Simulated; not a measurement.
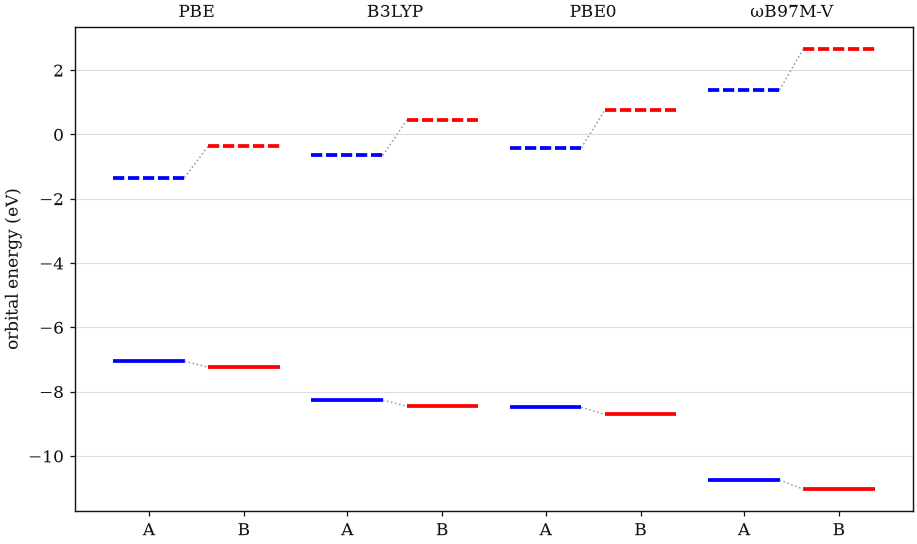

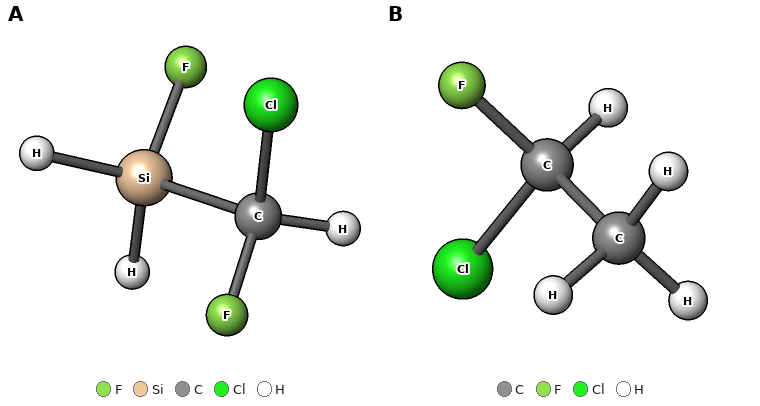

One change: A, CH₃ClF₂Si (SMILES F[SiH2][C@H](F)Cl), becomes B, C₂H₄ClF (SMILES C[C@H](F)Cl). SiH₂F (bound through Si) on C is replaced by CH₃. HOMO (solid) and LUMO (dashed) computed in def2-TZVPP at PBE0-D4/def2-TZVP geometries, both minima by their frequencies, gas phase. Empty levels above zero depend strongly on the basis.

> What does the change do to HOMO and LUMO?

PBE: the HOMO falls by 0.18 eV, the LUMO rises by 0.98 eV, and the separation goes from 5.72 to 6.88 eV. B3LYP: the HOMO falls by 0.19 eV, the LUMO rises by 1.09 eV, and the separation goes from 7.61 to 8.90 eV. PBE0: the HOMO falls by 0.22 eV, the LUMO rises by 1.18 eV, and the separation goes from 8.07 to 9.47 eV. ωB97M-V: the HOMO falls by 0.29 eV, the LUMO rises by 1.28 eV, and the separation goes from 12.13 to 13.70 eV.

> Do the functionals agree on the effect?

They agree on the direction for both levels; the HOMO shift lies between −0.29 and −0.18 eV and the LUMO shift between 0.98 and 1.28 eV, while the separations themselves differ by up to 6.8 eV between functionals.

Known limits of this run: one conformer of each flexible molecule.
